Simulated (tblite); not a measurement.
# CH₄B₃NO₃: geometry relaxation (part 1 of 4)

- system: CH₄B₃NO₃
- method: GFN2-xTB geometry optimisation, gas phase (tblite 0.8.0)

It belongs to a series of runs on one base structure; here: H on B replaced by N=CH2.

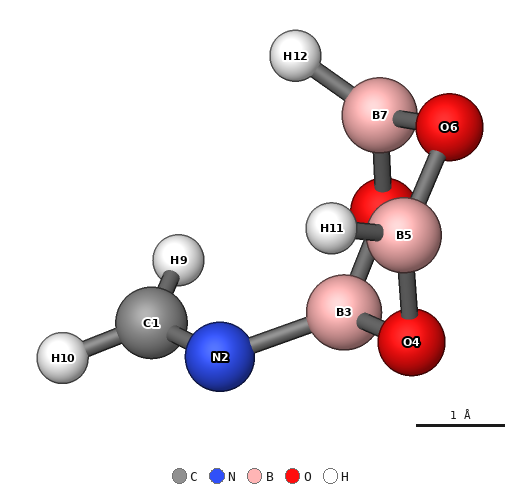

**Figure 1.** The structure as given in the input (ball-and-stick view, seen at a tilt; atoms are numbered from 1 in the order of the input). Bond lengths as drawn: B–H 1.17 to 1.18 Å, B–N 1.52 Å, B–O 1.46 to 1.48 Å, C–H 1.09 to 1.10 Å and C–N 1.27 Å.

### Input
```
{"job": {"kind": "relax", "xc": "GFN2-xTB", "basis": "xTB"}, "charge": 0, "multiplicity": 1}
C     -2.329600     0.212100     0.080500
N     -1.465700    -0.709500     0.210800
B     -0.160300    -0.754700    -0.568700
O      0.866100    -1.731100    -0.229300
B      1.838000    -0.931900     0.545700
O      2.442400     0.224600    -0.150000
B      1.277300     1.045200    -0.521500
O      0.258000     0.420000    -1.369000
H     -2.194600     1.029000    -0.620900
H     -3.247800     0.187300     0.681900
H      1.765900    -0.919800     1.718100
H      0.951500     1.928000     0.196200
```

The first line tells a small driver script what to run in tblite; the rest is the geometry in Å.

Hardware: 1 CPU thread, shared host.

Launch command:
```bash
OMP_NUM_THREADS=1 python <driver script> task.json out
```

### Output
```
step      E/eV     max force
  0    -629.31138    3.739
  1    -630.02585    2.424
  2    -630.42762    1.830
  3    -630.55504    0.965
  4    -630.65546    0.868
  5    -630.79570    1.381
  6    -630.99061    1.507
  7    -631.28474    1.255
  8    -631.44849    2.096
  9    -631.63002    1.624
 10    -631.84467    0.870
 11    -631.88612    0.765
 12    -631.97336    0.598
 13    -632.01704    0.662
 14    -632.06921    0.749
 15    -632.14302    0.721
 16    -632.21245    0.690
 17    -632.26070    0.575
 18    -632.29421    0.566
 19    -632.33299    0.578
 20    -632.35694    0.618
 21    -632.38893    0.419
 22    -632.40203    0.308
 23    -632.41268    0.267
 24    -632.42632    0.375
 25    -632.44800    0.469
 26    -632.47438    0.547
 27    -632.50791    0.516
 28    -632.54004    0.476
 29    -632.56460    0.520
 30    -632.57775    0.527
 31    -632.59904    0.430
 32    -632.62215    0.382
 33    -632.65151    0.459
 34    -632.67882    0.387
 35    -632.69507    0.473
 36    -632.70517    0.521
 37    -632.71467    0.309
 38    -632.72498    0.289
 39    -632.73661    0.261
 40    -632.74338    0.269
 41    -632.75002    0.298
 42    -632.75937    0.314
 43    -632.76999    0.272
 44    -632.77187    0.504
 45    -632.77984    0.463
 46    -632.78929    0.263
 47    -632.79900    0.192
 48    -632.81572    0.578
 49    -632.82979    0.385
 50    -632.85536    0.441
 51    -632.86644    0.591
 52    -632.88088    0.359
 53    -632.89534    0.387
 54    -632.91519    0.394
 55    -632.92471    0.433
 56    -632.93636    0.217
 57    -632.94387    0.216
 58    -632.94985    0.241
 59    -632.95643    0.290
 60    -632.96206    0.158
 61    -632.96713    0.218
 62    -632.97047    0.201
 63    -632.97405    0.171
 64    -632.97716    0.155
 65    -632.98089    0.167
 66    -632.98393    0.153
 67    -632.98658    0.136
 68    -632.98937    0.186
 69    -632.99307    0.208
 70    -632.99709    0.186
 71    -633.00025    0.137
 72    -633.00268    0.125
 73    -633.00431    0.119
 74    -633.00589    0.119
 75    -633.00740    0.092
 76    -633.00819    0.158
 77    -633.00870    0.098
 78    -633.00900    0.059
 79    -633.00935    0.046
 80    -633.00976    0.089
 81    -633.01042    0.109
 82    -633.01105    0.088
 83    -633.01167    0.066
 84    -633.01224    0.092
 85    -633.01286    0.121
 86    -633.01347    0.121
 87    -633.01395    0.095
 88    -633.01422    0.059
 89    -633.01442    0.043
 90    -633.01470    0.052
 91    -633.01513    0.084
 92    -633.01560    0.096
 93    -633.01593    0.062
 94    -633.01608    0.036
 95    -633.01615    0.024
 96    -633.01623    0.023
 97    -633.01630    0.020
 98    -633.01635    0.023
 99    -633.01639    0.024
100    -633.01644    0.022
101    -633.01651    0.020
102    -633.01658    0.024
103    -633.01665    0.028
104    -633.01675    0.028
105    -633.01685    0.025
106    -633.01693    0.022
107    -633.01697    0.018
108    -633.01699    0.010
109    -633.01700    0.006
```

### Trajectory as extended XYZ (Å, eV, eV/Å), 66 of the 110 frames kept, from step=0 to step=109
```
12
Properties=species:S:1:pos:R:3:forces:R:3 step=0 energy=-629.31138
C    -2.3296    0.2121    0.0805    0.6440  -0.7490   0.0470
N    -1.4657   -0.7095    0.2108    0.5340   0.0820  -1.0750
B    -0.1603   -0.7547   -0.5687    1.0890   0.2810  -0.0490
O     0.8661   -1.7311   -0.2293   -0.3410   3.4610   1.2760
B     1.8380   -0.9319    0.5457   -0.8260   0.8550  -2.7630
O     2.4424    0.2246   -0.1500   -3.5250  -0.5680   1.1100
B     1.2773    1.0452   -0.5215    0.0870  -2.6430  -0.6510
O     0.2580    0.4200   -1.3690    1.0280  -0.6180   3.3440
H    -2.1946    1.0290   -0.6209   -0.2090   0.2300  -0.1570
H    -3.2478    0.1873    0.6819    0.4930  -0.0390  -0.1130
H     1.7659   -0.9198    1.7181    0.5960  -0.4750  -0.2570
H     0.9515    1.9280    0.1962    0.4290   0.1840  -0.7120
12
Properties=species:S:1:pos:R:3:forces:R:3 step=2 energy=-630.42762
C    -2.3090    0.1980    0.0716    1.0610  -0.9070  -0.2150
N    -1.4286   -0.7234    0.1609   -0.8330   0.5190  -0.5570
B    -0.1237   -0.7370   -0.5658   -1.0200   0.2190   0.2300
O     0.8430   -1.5891   -0.1766   -0.6520  -0.9440   0.2360
B     1.8020   -0.8951    0.4607    0.0510  -0.5360   1.7490
O     2.2987    0.2017   -0.1030    1.0880   0.6790   0.2250
B     1.2746    0.9554   -0.5314   -0.1930   1.4990   0.7330
O     0.2923    0.3896   -1.2302   -1.1140   0.1790  -0.5470
H    -2.2061    1.0347   -0.6235   -0.1030   0.0640  -0.0470
H    -3.2207    0.1827    0.6770    0.4740  -0.2000  -0.0160
H     1.7996   -0.9458    1.6852    0.6710  -0.5170  -0.8330
H     0.9790    1.9276    0.1491    0.5720  -0.0560  -0.9580
12
Properties=species:S:1:pos:R:3:forces:R:3 step=3 energy=-630.55504
C    -2.2976    0.1874    0.0701   -0.3610   0.5010  -0.3100
N    -1.4395   -0.7164    0.1565    0.3980  -0.7840  -0.3930
B    -0.1353   -0.7354   -0.5637   -0.4990   0.1640   0.1550
O     0.8370   -1.6029   -0.1754   -0.4680  -0.2110   0.4320
B     1.8036   -0.9019    0.4801   -0.1190  -0.1010   0.6060
O     2.3141    0.2096   -0.1018    0.1650   0.2680   0.3960
B     1.2729    0.9728   -0.5242   -0.1860   0.4600   0.3200
O     0.2798    0.3926   -1.2397   -0.5240   0.2410   0.0950
H    -2.2068    1.0355   -0.6241   -0.0970  -0.0120   0.0090
H    -3.2166    0.1808    0.6770    0.5620  -0.2030  -0.0760
H     1.8055   -0.9504    1.6783    0.6600  -0.5290  -0.4640
H     0.9840    1.9275    0.1409    0.4700   0.2070  -0.7710
12
Properties=species:S:1:pos:R:3:forces:R:3 step=5 energy=-630.79570
C    -2.2788    0.1791    0.0458   -0.7290   0.5770  -0.1550
N    -1.4458   -0.7441    0.1079   -0.3640  -0.7990   0.0500
B    -0.1688   -0.7197   -0.5518    0.4770  -0.2760  -0.2240
O     0.7908   -1.5933   -0.1245   -0.0750   0.0840   0.4030
B     1.7856   -0.9073    0.5110   -0.0890   0.1640  -1.0260
O     2.3003    0.2326   -0.0562   -0.4380  -0.1000   0.3520
B     1.2592    0.9924   -0.5015    0.0980  -0.7770  -0.5200
O     0.2380    0.4099   -1.2038    0.1060   0.5540   0.1860
H    -2.2168    1.0398   -0.6278    0.0850   0.0450  -0.1120
H    -3.1668    0.1621    0.6729    0.0920  -0.1470   0.1240
H     1.8733   -1.0050    1.6376    0.7050  -0.6490   0.9940
H     1.0311    1.9527    0.0643    0.1310   1.3250  -0.0730
12
Properties=species:S:1:pos:R:3:forces:R:3 step=7 energy=-631.28474
C    -2.2589    0.1680   -0.0245   -0.6540  -0.3730   0.2210
N    -1.5196   -0.8454   -0.0169   -1.0610   0.1550  -0.2670
B    -0.2163   -0.7027   -0.5422    0.3540  -0.7120  -0.4300
O     0.6691   -1.5578    0.0285    0.6300   0.3790  -0.1340
B     1.7395   -0.9124    0.5339    0.7740  -0.3070   0.6580
O     2.2283    0.2806    0.0810   -0.8650  -0.5030  -0.1140
B     1.2313    1.0035   -0.4755    0.1290   0.9510  -0.2760
O     0.1411    0.4852   -1.0965    0.7350   0.0610   0.1960
H    -2.2338    1.0565   -0.6483    0.3700   0.0400  -0.2270
H    -3.0468    0.1066    0.6784   -1.0780   0.2410   0.5950
H     2.1024   -1.1962    1.5997    0.4630  -0.5910   0.1630
H     1.1649    2.1134   -0.1436    0.2030   0.6610  -0.3850
12
Properties=species:S:1:pos:R:3:forces:R:3 step=8 energy=-631.44849
C    -2.2583    0.1562   -0.0652   -0.7170  -0.8140   0.3430
N    -1.5790   -0.9076   -0.1015   -0.7290   0.7500  -0.6850
B    -0.2429   -0.7029   -0.5421   -0.0620  -0.6040  -0.1320
O     0.6028   -1.5284    0.1226    0.9730   0.5160  -0.3090
B     1.7237   -0.9214    0.5633    1.2000  -0.6410   1.5940
O     2.1686    0.3028    0.1656   -0.9230  -0.4520  -0.2120
B     1.2153    1.0294   -0.4619    0.2220   1.9170  -0.0570
O     0.0920    0.5324   -1.0249    0.9530  -0.3090   0.2100
H    -2.2387    1.0673   -0.6644    0.4110  -0.1770  -0.1050
H    -2.9883    0.0759    0.6912   -1.3540   0.4680   0.6510
H     2.2529   -1.3253    1.5737   -0.1320  -0.1850  -0.7980
H     1.2530    2.2210   -0.2825    0.1580  -0.4700  -0.5000
12
Properties=species:S:1:pos:R:3:forces:R:3 step=10 energy=-631.84467
C    -2.3208    0.1323   -0.0681   -0.3040  -0.0740   0.0480
N    -1.6319   -0.9142   -0.1686    0.1870   0.1450  -0.1990
B    -0.2452   -0.7301   -0.5503   -0.0110   0.4380   0.2820
O     0.6270   -1.4956    0.1499    0.0860  -0.4160  -0.1730
B     1.7737   -0.9480    0.6217   -0.2680   0.3440  -0.0800
O     2.0958    0.2945    0.1986    0.5540   0.5680   0.3580
B     1.2276    1.1057   -0.4703    0.0420  -0.3950   0.3260
O     0.1215    0.5403   -0.9859   -0.0940  -0.2550  -0.2430
H    -2.2175    1.0556   -0.6724   -0.0100  -0.3650   0.3200
H    -3.0420    0.0889    0.7308   -0.6890   0.2700  -0.1230
H     2.3164   -1.3971    1.5480    0.2650  -0.3130  -0.1560
H     1.2965    2.2671   -0.3595    0.2420   0.0530  -0.3600
12
Properties=species:S:1:pos:R:3:forces:R:3 step=12 energy=-631.97336
C    -2.3628    0.1118   -0.0719   -0.0570   0.0710   0.0660
N    -1.6548   -0.9162   -0.2201    0.1400  -0.1920   0.3910
B    -0.2511   -0.7136   -0.5315   -0.0010   0.0910   0.2640
O     0.6300   -1.5025    0.1654    0.0400   0.2170  -0.1850
B     1.7737   -0.9384    0.6471   -0.0930   0.1660  -0.0600
O     2.0936    0.3311    0.2524    0.1330   0.0650   0.4210
B     1.2310    1.1179   -0.4497    0.0070  -0.0720   0.1080
O     0.1213    0.5392   -0.9741    0.2890   0.0720   0.0050
H    -2.2120    1.0305   -0.6574   -0.1850   0.0150   0.2440
H    -3.0950    0.1046    0.7362   -0.3260  -0.0390  -0.5000
H     2.3824   -1.4659    1.5168   -0.0620   0.0560  -0.4880
H     1.3450    2.3009   -0.4394    0.1140  -0.4500  -0.2680
12
Properties=species:S:1:pos:R:3:forces:R:3 step=13 energy=-632.01704
C    -2.3796    0.1048   -0.0666    0.0640   0.0730   0.0390
N    -1.6553   -0.9117   -0.2222    0.0310  -0.2710   0.6030
B    -0.2488   -0.7040   -0.5188   -0.0580  -0.0820   0.1070
O     0.6403   -1.5048    0.1556   -0.0190   0.3730  -0.0910
B     1.7719   -0.9280    0.6496    0.1030  -0.0120  -0.0220
O     2.1036    0.3457    0.2731   -0.1250  -0.0750   0.3780
B     1.2346    1.1142   -0.4405    0.1210   0.0780  -0.0140
O     0.1331    0.5333   -0.9781    0.2610   0.1810   0.0960
H    -2.2130    1.0190   -0.6437   -0.2080   0.2330   0.1570
H    -3.1329    0.1146    0.7264   -0.1850  -0.2020  -0.5620
H     2.3909   -1.4780    1.4994   -0.0810   0.1000  -0.4610
H     1.3565    2.2943   -0.4602    0.0960  -0.3960  -0.2300
12
Properties=species:S:1:pos:R:3:forces:R:3 step=15 energy=-632.14302
C    -2.4157    0.0820   -0.0566    0.0950   0.1040  -0.0250
N    -1.6662   -0.9209   -0.1999   -0.0320   0.0020   0.6770
B    -0.2524   -0.6794   -0.4794   -0.1800  -0.0940  -0.1880
O     0.6548   -1.4792    0.1430    0.0140   0.1340   0.2320
B     1.7742   -0.9039    0.6574    0.4130  -0.3590   0.1390
O     2.1059    0.3884    0.3726   -0.4590  -0.1420   0.0660
B     1.2565    1.1106   -0.4138    0.2960   0.3330  -0.1560
O     0.1692    0.5330   -0.9658   -0.1700   0.1890   0.1270
H    -2.2308    1.0076   -0.5975   -0.0460   0.4200   0.0010
H    -3.2437    0.1203    0.6604    0.0210  -0.5280  -0.4900
H     2.4364   -1.5286    1.4137   -0.0830   0.1400  -0.2980
H     1.4131    2.2694   -0.5601    0.1310  -0.1990  -0.0850
12
Properties=species:S:1:pos:R:3:forces:R:3 step=17 energy=-632.26070
C    -2.4376    0.0683   -0.0538   -0.1380   0.1780  -0.0640
N    -1.6791   -0.9339   -0.1355    0.1330   0.5180   0.1420
B    -0.2673   -0.6558   -0.4467    0.0890   0.0650   0.1050
O     0.6583   -1.4404    0.1570    0.0650  -0.2870   0.2330
B     1.7917   -0.8981    0.6658    0.0430  -0.0970   0.0470
O     2.0735    0.4244    0.4859   -0.2750  -0.0480  -0.3180
B     1.2918    1.1183   -0.3951   -0.0740   0.0370  -0.0700
O     0.1856    0.5517   -0.9348   -0.3540   0.0700   0.0670
H    -2.2551    1.0262   -0.5506    0.1910   0.1140  -0.0040
H    -3.3391    0.0810    0.5542   -0.0830  -0.5380  -0.1860
H     2.4904   -1.5783    1.3045    0.1500  -0.0030   0.0010
H     1.4880    2.2360   -0.6769    0.2520  -0.0090   0.0460
12
Properties=species:S:1:pos:R:3:forces:R:3 step=18 energy=-632.29421
C    -2.4440    0.0697   -0.0564   -0.1890   0.2020  -0.0660
N    -1.6808   -0.9285   -0.1109    0.2240   0.5150  -0.0700
B    -0.2712   -0.6478   -0.4347    0.1840   0.0910   0.3110
O     0.6568   -1.4330    0.1713    0.0360  -0.3050   0.0970
B     1.7973   -0.9001    0.6691   -0.0840   0.0160   0.0510
O     2.0536    0.4329    0.5147   -0.0710  -0.0540  -0.3810
B     1.3001    1.1221   -0.3917   -0.2580  -0.0100  -0.0580
O     0.1791    0.5626   -0.9205   -0.2430   0.0080   0.0470
H    -2.2592    1.0379   -0.5377    0.2000   0.0080   0.0190
H    -3.3630    0.0515    0.5148   -0.2100  -0.4280  -0.0820
H     2.5134   -1.5948    1.2698    0.1650   0.0260   0.0280
H     1.5190    2.2268   -0.7139    0.2450  -0.0680   0.1050
12
Properties=species:S:1:pos:R:3:forces:R:3 step=20 energy=-632.35694
C    -2.4759    0.0856   -0.0635   -0.2750   0.0080   0.0670
N    -1.6693   -0.8762   -0.0377    0.0470   0.1510  -0.3350
B    -0.2678   -0.6191   -0.3768    0.1040   0.1010   0.6010
O     0.6588   -1.4340    0.2081   -0.0630  -0.0570  -0.2150
B     1.8067   -0.9023    0.6782   -0.0030   0.0190   0.1420
O     2.0021    0.4515    0.5665    0.3980  -0.1750  -0.4210
B     1.3049    1.1283   -0.3878   -0.3270   0.1430  -0.0990
O     0.1508    0.5906   -0.8827    0.1990  -0.1020   0.0380
H    -2.2587    1.0733   -0.4974   -0.0630  -0.1100   0.1160
H    -3.4524   -0.0581    0.3929   -0.0240   0.0250  -0.1590
H     2.5836   -1.6333    1.1780   -0.0420   0.3380  -0.0230
H     1.6185    2.1931   -0.8036    0.0490  -0.3410   0.2860
12
Properties=species:S:1:pos:R:3:forces:R:3 step=22 energy=-632.40203
C    -2.4803    0.0954   -0.0585   -0.0070  -0.0800  -0.0200
N    -1.6568   -0.8522   -0.0333   -0.1880  -0.1310  -0.0990
B    -0.2568   -0.6178   -0.3602   -0.0770   0.0330   0.2020
O     0.6652   -1.4524    0.1908   -0.0590   0.0980  -0.0050
B     1.8033   -0.9019    0.6718    0.0190  -0.0180  -0.0520
O     2.0246    0.4361    0.5194    0.2000  -0.1240  -0.1990
B     1.2886    1.1217   -0.3985    0.0230  -0.0090   0.0000
O     0.1517    0.5809   -0.8953    0.0400  -0.0570   0.0830
H    -2.2543    1.0741   -0.4972   -0.1580   0.0680   0.1050
H    -3.4548   -0.0645    0.3913   -0.0650   0.0500  -0.1510
H     2.5646   -1.6022    1.2031    0.1790   0.0510   0.1170
H     1.6062    2.1821   -0.7595    0.0930   0.1190   0.0200
12
Properties=species:S:1:pos:R:3:forces:R:3 step=23 energy=-632.41268
C    -2.4870    0.0959   -0.0587    0.0150  -0.0690  -0.0480
N    -1.6596   -0.8479   -0.0350   -0.1880  -0.1900  -0.0060
B    -0.2565   -0.6136   -0.3438   -0.1570   0.0060  -0.0080
O     0.6649   -1.4543    0.1890    0.0020   0.0970   0.1500
B     1.8039   -0.9022    0.6720    0.1260  -0.0780  -0.0830
O     2.0338    0.4318    0.5087    0.1030  -0.0930  -0.1750
B     1.2846    1.1224   -0.4000    0.2340   0.0050   0.0190
O     0.1523    0.5787   -0.8927   -0.0440   0.0110   0.1080
H    -2.2577    1.0763   -0.4904   -0.1710   0.1020   0.1120
H    -3.4660   -0.0701    0.3793   -0.0530   0.0460  -0.1610
H     2.5734   -1.5990    1.2041    0.0940   0.0770   0.0760
H     1.6152    2.1815   -0.7585    0.0400   0.0860   0.0140
```

Cost: the GFN2-xTB geometry optimisation behind this (12 atoms in its input) took 0.55 s of wall time on one thread of Arm Neoverse V1, with a peak memory of 0.18 GiB. The machine was shared, so the time is rough.
